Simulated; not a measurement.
The system is Pb(111).

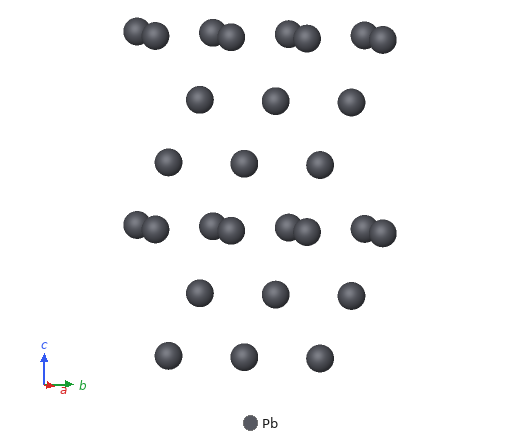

The structure (lead dark grey). 1×3×1 cells are drawn. Some periodic images of atoms are drawn too.

The cell holds 6 atoms: 6 Pb. Cell: a = 3.500 Å, b = 3.500 Å, c = 32.289 Å, α = 90.0°, β = 90.0°, γ = 60.0°. Vacuum lies along c.

```xyz
6
Lattice="3.5002 0.0000 0.0000 1.7501 3.0312 0.0000 0.0000 0.0000 32.2894" Properties=species:S:1:pos:R:3
Pb    1.7501    1.0104    9.0000
Pb    3.5002    2.0208   11.8579
Pb    0.0000    0.0000   14.7158
Pb    1.7501    1.0104   17.5737
Pb    3.5002    2.0208   20.4315
Pb    0.0000    0.0000   23.2894
```

Level of theory: plane-wave DFT, LDA, built-in PAW. Run with cutoff 420 eV, 18×18×1 k-mesh, smearing width 0.1 eV, metal Pb, face 111, 6 layers. The atoms are held at bulk positions with the tabulated experimental lattice constant.

Running mean over 2.858 Å of the planar mean; the ramp of the sawtooth is left out.

Give the electron's electrostatic potential energy less the Fermi level against z at this level of theory.

In the vacuum the potential turns flat, and its height over the Fermi level, 4.07 eV, is the work function of the face beside that plateau.

Electron's electrostatic potential energy less the Fermi level against z:

```
z (Å)  electron's electrostatic potential energy less the Fermi level (eV)
  5.0                                                                 4.06
  7.5                                                               -0.277
 10.0                                                                -5.21
 12.5                                                                -5.25
 15.0                                                                -5.27
 17.5                                                                -5.27
 20.0                                                                -5.25
 22.5                                                                -5.20
 25.0                                                                0.850
 27.5                                                                 4.07
```

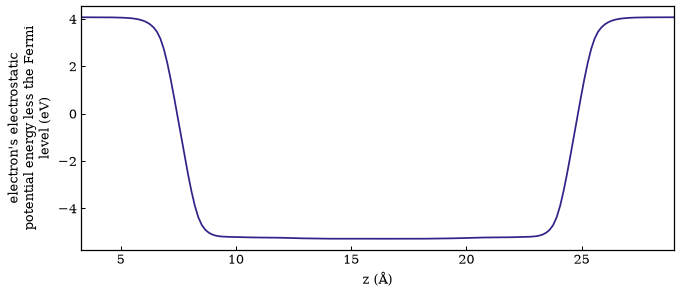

Electron's electrostatic potential energy less the Fermi level, plotted against z.

Measured cost of this study's runs, whether or not they are used above (LDA, Pb, 6 atoms, k-mesh 18×18×1, cutoff 420 eV), all on 4 threads of Intel Xeon Platinum 8488C (Sapphire Rapids), shared host:

| run | runs | wall time |
| --- | --- | --- |
| SCF | 8 | 16 to 23 s each |
| SCF (altered settings) | 2 | 17 s each |

[Logs are printed without paths, hosts, clocks, repeated set-up lines and the standing remarks that a program may print on its own settings, such as how far it seeks lower states.]

[Hosts, paths, dates, database ids (printed as entryN), source tags and the programs' standing remarks are cut or masked in the printed files.]

[Maps of the electrostatic potential energy from the program leave out the sawtooth potential of an applied field or a dipole correction, so their vacuum need not be flat; planar profiles and work functions include it.]
